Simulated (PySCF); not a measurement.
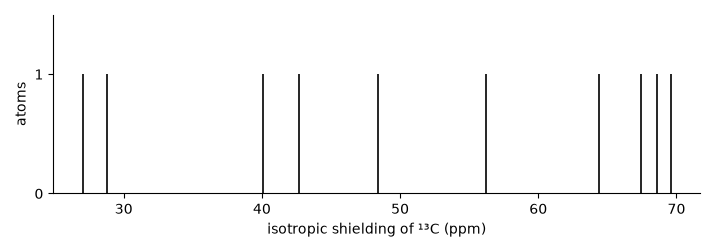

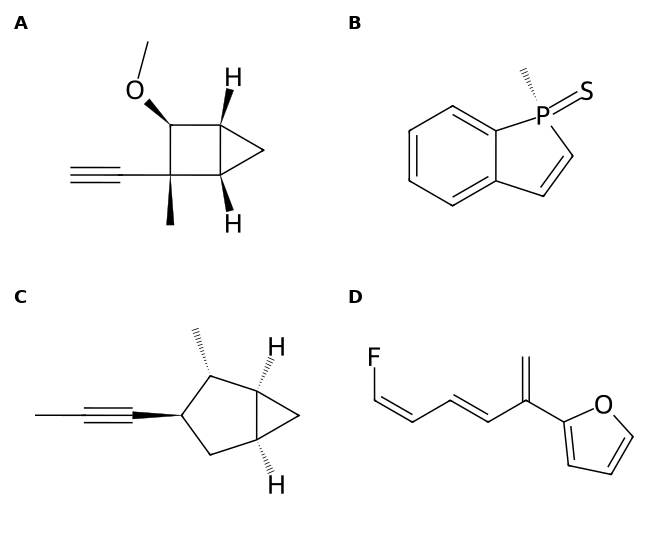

The sticks are computed shieldings of one of the molecules, for one fixed geometry (GFN2-xTB) with near-equal lines merged to their mean. Low shielding means a high chemical shift. Method: GIAO PBE0/pcSseg-1 NMR shielding, non-relativistic, gas phase (PySCF 2.14.0).

> Match the spectrum to a structure.

D, `C=C(/C=C/C=C\F)c1ccco1`. Its 10 C atoms give lines at 27.0, 28.8, 40.0, 42.7, 48.4, 56.2, 64.4, 67.4, 68.6, 69.6 ppm.

The geometry is semi-empirical. Around P such bond lengths and angles can be off by a tenth of an ångström or more and by several degrees, and values that hang on the shape move with them.

Timing: 4 timed runs behind this (PBE0/pcSseg-1 NMR shielding; inputs of 20 to 24 atoms) took 64 to 90 s of wall time each, on one thread of various Arm Neoverse processors. The hosts were shared with other jobs.
